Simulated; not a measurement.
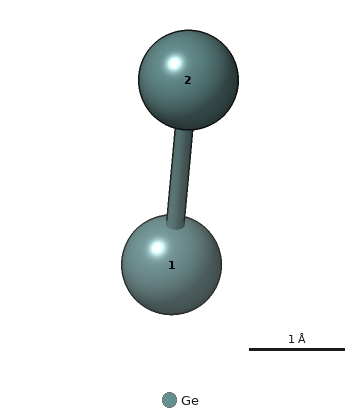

*The structure as given in the input (ball-and-stick view, seen at an oblique angle; atoms are numbered from 1 in the order of the input). Sticks mark near contacts.*

Bond lengths as drawn: Ge–Ge 2.38 Å.

**Ge₂ (charge +1): single-point calculation**

System: Ge₂, charge +1, multiplicity 2.
Method: UKS wB97M-V/def2-TZVPP.

The geometry comes from this level: PBE0-D4/def2-TZVPP.

The input
```yaml
crystal:
  periodic: [false, false, false]
  atoms:
    - { symbol: Ge, position_ang: [0.0, 0.0, -0.03759612] }
    - { symbol: Ge, position_ang: [0.0, 0.0, 2.34550612] }
magnetization:
  spin_polarized: true
  initial_magnetization: 1
total_charge: 1
basis:
  gaussian: { orbitals: def2-TZVPP }
hamiltonian:
  xc: { name: wB97M-V }
```

Run on 2 threads of Intel Xeon @ 2.50GHz (Skylake/Cascade Lake), 189 GiB of memory available, shared host.

Launched with:
```bash
dft run input.yaml --threads 2 --pin off --max-ram 5120MiB --backend cpu --events-out ev --progress --plain --runs-dir out
```

What the program printed
```
Engine: dft, x86_64-unknown-linux-gnu
Functional definition: wB97M-V
  parameter omega = 0.3/bohr
  parameter cx = 0.15
  parameter cx01 = 1.007
  parameter cx10 = 0.259
  parameter css00 = 0.443
  parameter css04 = -1.437
  parameter css10 = -4.535
  parameter css20 = -3.390
  parameter css43 = 4.278
  parameter cos00 = 1.000
  parameter cos10 = 1.358
  parameter cos20 = 2.924
  parameter cos21 = -8.812
  parameter cos60 = -1.390
  parameter cos61 = 9.142
  parameter b = 6.0
  parameter c = 0.01
  gx(w, u) = 1 - cx + cx01*u + cx10*w
  gss(w, u) = css00 + css04*u^4 + css10*w + css20*w^2 + css43*w^4*u^3
  gos(w, u) = cos00 + cos10*w + (cos20 + cos21*u)*w^2 + (cos60 + cos61*u)*w^6
  exchange = spin_sum(e_x_unif_sr(omega)*gx(b97_w, b97_u_x)) + cx*exact_x_sr(omega) + exact_x_lr(omega)
  correlation = spin_sum(e_c_pw_mod_same_spin*gss(b97_w, b97_u_same))
      + integral(e_c_pw_mod_opposite_spin*gos(b97_w_opposite, b97_u_opposite)) + vv10(b, c)
649 factors; integrals over basis functions are off by at most 1.1e-3 eV
124 factors; integrals over basis functions are off by at most 1.3e-4 eV
mean field evaluation 1: about -113020.0899 eV, gradient 5.7e0 eV
mean field evaluation 2: about -113020.2467 eV, gradient 8.9e-1 eV
mean field evaluation 4: about -113020.2599 eV, gradient 3.5e-1 eV
mean field evaluation 8: about -113020.2608 eV, gradient 6.7e-3 eV
mean field evaluation 16: about -113020.3184 eV, gradient 4.4e-1 eV
mean field evaluation 32: about -113018.9517 eV, gradient 2.2e0 eV
mean field evaluation 64: about -113019.3605 eV, gradient 9.9e-1 eV
mean field evaluation 96: about -113020.1611 eV, gradient 2.1e0 eV
mean field -113020.48641301 eV, -4153.4262676408 hartree, gradient 6.9e-6 eV, S^2 1.618210; 13 other end points of the search recorded, 0 dependent functions left out
reference -113020.48644243 eV, -4153.4262687221 hartree; 32, 31 occupied and 64, 65 virtual orbitals, 649 factors
Total energy: -113020.48644243 eV, -4153.4262687221 hartree
```

Summary

```tsv
quantity	value
outcome	converged
total energy	−113020.4864 eV
⟨S²⟩	1.618
SCF solution under orbital rotations	stable
wall time	91 s (CPU time 2.7 min)
peak memory	0.36 GiB
```

Remarks

⟨S²⟩ is 1.62 against 0.75 for a pure state: the solution is spin-contaminated.
